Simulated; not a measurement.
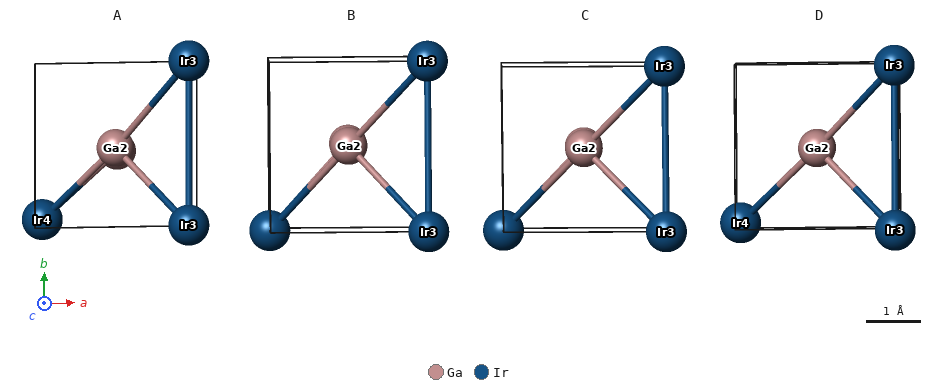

4 geometries from one relaxation of crystalline GaIr (a generated structure, set up in P1) (coarse preliminary run), in shuffled order. Style: ball-and-stick. Shown: the cell of the calculation, along the c axis.

Level of theory: DFT PBE, scalar-relativistic, plane waves, PAW. Set-up: plane-wave cutoff 420 eV; k-point mesh 8 × 8 × 4; occupations gaussian; smearing width 0.2 eV; no spin polarisation; cell and atoms relaxed; force threshold 0.025 eV/Å; at most 60 steps.

Put them in the order of the run, from the start to the converged end.

A, D, C, B. They are steps 0, 1, 2, 8, at +197 meV per atom, +46.2 meV per atom, +6.9 meV per atom relative to the last. The largest move relative to the cell is that of an Ir atom, 0.22 Å roughly along [−3 −3 −1]. Largest moves by element: Ir 0.22 Å, Ga 0.18 Å. Cell: a 3.049 → 2.982 Å (−2.2 %), b 3.099 → 3.215 Å (+3.8 %), c 5.979 → 5.964 Å (−0.2 %), α 88.2° → 90.0°, β 90.5° → 90.0°, γ 89.1° → 90.0°. Volume +1.3 %. Near-neighbour distances that change, for instance: Ga–Ir 2.345 → 2.652 Å, Ga–Ir 2.370 → 2.651 Å, Ga–Ir 2.872 → 2.652 Å, Ga–Ir 2.471 → 2.652 Å. The space group (tolerance 0.01 Å) goes from P1 (No. 1) to P4/mmm (No. 123). After 6 accepted moves (8 points after the start) the energy has fallen by 197 meV per atom. Largest force component: 2.6 eV/Å at the start, 0.00022 eV/Å at the end. Pressure: 11.34 GPa at the start and 0.02 GPa at the end. The line search rejected the trial step at point 4 of the run. At 1 point the geometry stayed and the basis and grid were re-selected for the new cell (energy shift of 0.1 meV per atom at most each time). The run took 7.2 min on 1 thread of Intel(R) Xeon(R) Processor @ 2.50GHz (Skylake/Cascade Lake) (shared host), peak memory 0.51 GiB.
